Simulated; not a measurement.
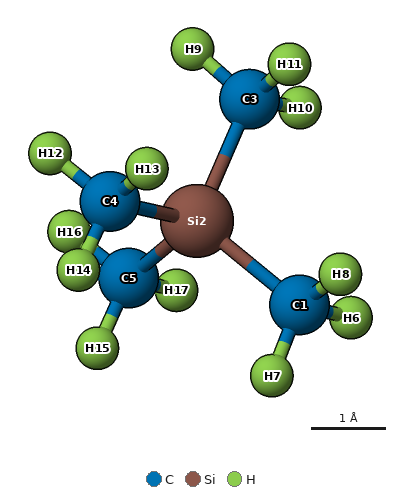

**Figure 1.** The structure as given in the input (ball-and-stick view, seen at a tilt; atoms are numbered from 1 in the order of the input).

Run report: C4H12Si, frequency calculation

System: C4H12Si.
Method: HF/6-31G*, RHF.

The geometry was optimised with HF/6-31G*. Figures and captions count atoms from 1; the log counts them from 0 in places.

### Output
```
Functional definition: HF
  name "HF"
  exchange = exact_x
  correlation = 0
1242 factors; integrals over basis functions are off by at most 4.1e-4 eV
mean field evaluation 1: about -12171.2134 eV, gradient 3.6e1 eV
mean field evaluation 2: about -12171.2757 eV, gradient 3.6e1 eV
mean field evaluation 4: about -12174.7107 eV, gradient 2.9e0 eV
mean field evaluation 8: about -12174.7430 eV, gradient 1.8e-4 eV
mean field -12174.74299354 eV, -447.4135526752 hartree, gradient 7.9e-6 eV, S^2 0.000000; 0 other end points of the search recorded, 0 dependent functions left out
the calculation of the forces begins
reference -12174.74299354 eV, -447.4135526752 hartree; 25, 25 occupied and 78, 78 virtual orbitals, 1242 factors
these checks for a lower state are left out or cut short: stability, starts, cluster_reference, orbital_swaps, neighbouring_geometries, increment
1242 factors; integrals over basis functions are off by at most 4.1e-4 eV
mean field evaluation 16: about -12174.7428 eV, gradient 2.1e-6 eV
mean field -12174.74282097 eV, -447.4135463337 hartree, gradient 2.1e-6 eV, S^2 0.000000; 0 other end points of the search recorded, 0 dependent functions left out
[... from here on the field's lines of each further geometry are left out, up to the last ...]
the calculation of the forces begins
reference -12174.74297438 eV, -447.4135519714 hartree; 25, 25 occupied and 78, 78 virtual orbitals, 1242 factors
these checks for a lower state are left out or cut short: stability, starts, cluster_reference, orbital_swaps, neighbouring_geometries, increment
1242 factors; integrals over basis functions are off by at most 4.1e-4 eV
mean field -12174.74297659 eV, -447.4135520525 hartree, gradient 2.9e-6 eV, S^2 0.000000; 0 other end points of the search recorded, 0 dependent functions left out
the calculation of the forces begins
reference -12174.74297659 eV, -447.4135520525 hartree; 25, 25 occupied and 78, 78 virtual orbitals, 1242 factors
Total energy: -12174.74299354 eV, -447.4135526752 hartree
Atom 0 at    -0.372835     0.867131    -1.641816 Å, force    -0.000212     0.000593    -0.001276 eV/Å
Atom 1 at     0.000009    -0.000003    -0.000007 Å, force    -0.000165     0.000122     0.000200 eV/Å
Atom 2 at     1.637412     0.646757     0.697907 Å, force     0.001258     0.000407     0.000486 eV/Å
Atom 3 at     0.130023    -1.867318    -0.287585 Å, force     0.000168    -0.001388    -0.000360 eV/Å
Atom 4 at    -1.394596     0.353439     1.231503 Å, force    -0.001074     0.000287     0.000945 eV/Å
Atom 5 at    -0.454074     1.943933    -1.513734 Å, force     0.000124    -0.000034     0.000814 eV/Å
Atom 6 at    -1.308992     0.519228    -2.072023 Å, force    -0.000180    -0.000519     0.000507 eV/Å
Atom 7 at     0.409512     0.684890    -2.374773 Å, force     0.000445    -0.000381     0.000367 eV/Å
Atom 8 at     1.883892     0.168389     1.642850 Å, force    -0.000638    -0.000397     0.000082 eV/Å
Atom 9 at     1.598175     1.718700     0.876523 Å, force    -0.000708     0.000127    -0.000321 eV/Å
Atom 10 at     2.462462     0.460920     0.014342 Å, force    -0.000325    -0.000394    -0.000507 eV/Å
Atom 11 at     0.343743    -2.398453     0.636929 Å, force     0.000043     0.000671     0.000446 eV/Å
Atom 12 at     0.923460    -2.107285    -0.991416 Å, force     0.000235     0.000625    -0.000172 eV/Å
Atom 13 at    -0.795156    -2.273452    -0.689587 Å, force    -0.000390     0.000669     0.000008 eV/Å
Atom 14 at    -2.352219    -0.005806     0.862170 Å, force     0.000241    -0.000273    -0.000653 eV/Å
Atom 15 at    -1.212775    -0.130361     2.188259 Å, force     0.000641    -0.000349    -0.000135 eV/Å
Atom 16 at    -1.498010     1.419319     1.420477 Å, force     0.000538     0.000233    -0.000430 eV/Å
Dipole moment:     0.000011    -0.000008    -0.000013 e Å
Vibrations: 143.39 167.42 167.45 167.47 191.95 191.95 244.99 244.99 245.00 606.83 729.65 729.65 729.66 751.10 751.11 751.11 908.81 908.82 969.79 969.80 969.80 1450.90 1450.90 1450.90 1462.47 1600.35 1600.36 1600.36 1602.98 1602.99 1618.05 1618.05 1618.06 3183.40 3183.41 3183.42 3186.23 3248.31 3248.31 3248.48 3248.48 3248.49 3252.19 3252.20 3252.21 cm⁻¹, zero-point energy 4.274495 eV
```

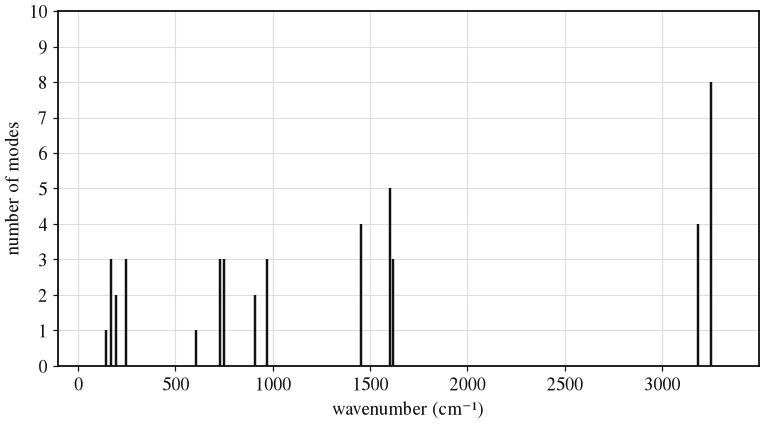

**Figure 2.** Harmonic vibrational wavenumbers from the force constants; neighbouring modes closer than 14 cm⁻¹ are counted in one stick. 45 modes from 143 to 3252 cm⁻¹, none imaginary.

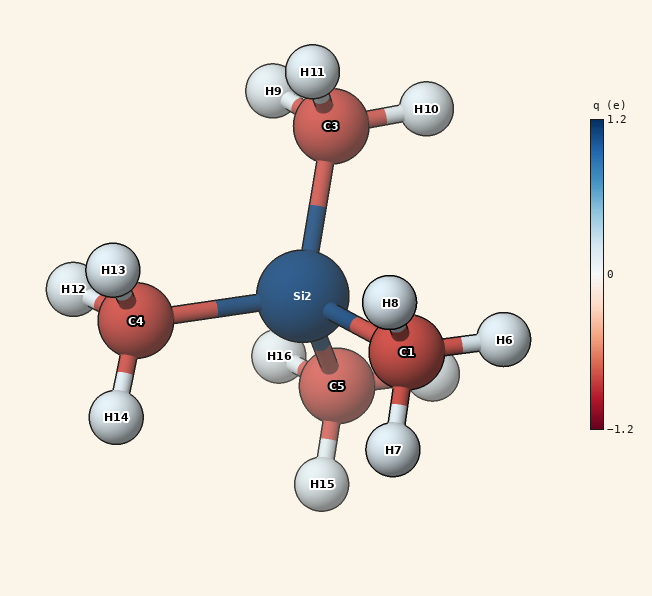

**Figure 3.** Mulliken charges, as the colour of each atom (ball-and-stick view, seen at a tilt; atoms are numbered from 1 in the order of the input). By element: C −0.79, Si +1.11 and H +0.17 e.

This output came from the following input.

### The input
```yaml
crystal:
  periodic: [false, false, false]
  atoms:
    - {symbol: C, position_ang: [-0.372835, 0.867131, -1.641816]}
    - {symbol: Si, position_ang: [0.000009, -0.000003, -0.000007]}
    - {symbol: C, position_ang: [1.637412, 0.646757, 0.697907]}
    - {symbol: C, position_ang: [0.130023, -1.867318, -0.287585]}
    - {symbol: C, position_ang: [-1.394596, 0.353439, 1.231503]}
    - {symbol: H, position_ang: [-0.454074, 1.943933, -1.513734]}
    - {symbol: H, position_ang: [-1.308992, 0.519228, -2.072023]}
    - {symbol: H, position_ang: [0.409512, 0.684890, -2.374773]}
    - {symbol: H, position_ang: [1.883892, 0.168389, 1.642850]}
    - {symbol: H, position_ang: [1.598175, 1.718700, 0.876523]}
    - {symbol: H, position_ang: [2.462462, 0.460920, 0.014342]}
    - {symbol: H, position_ang: [0.343743, -2.398453, 0.636929]}
    - {symbol: H, position_ang: [0.923460, -2.107285, -0.991416]}
    - {symbol: H, position_ang: [-0.795156, -2.273452, -0.689587]}
    - {symbol: H, position_ang: [-2.352219, -0.005806, 0.862170]}
    - {symbol: H, position_ang: [-1.212775, -0.130361, 2.188259]}
    - {symbol: H, position_ang: [-1.498010, 1.419319, 1.420477]}
basis:
  gaussian: {orbitals: "6-31G*"}
hamiltonian: {xc: hf}
phonons: {temperatures: {t_min: 298.15, t_max: 298.15, t_step: 1}}
```

Command:
```bash
dft run in.yaml --threads 1 --pin off --max-ram 3480MiB --events-out events.jsonl --progress --plain --runs-dir runs
```

### Key numbers

| quantity | value |
| --- | --- |
| outcome | converged |
| total energy | −447.413553 hartree |
| basis functions | 103 |
| largest force | 0.001 eV/Å |
| zero-point energy | 0.157085 hartree |
| dipole moment | 0.00 D |
| wavenumbers, lowest and highest | 143 and 3252 cm⁻¹ |
| hardware | 1 thread of Arm Neoverse V2, 24 GiB of memory available, shared host |
| wall time | 4 min |
| peak memory | 0.22 GiB |
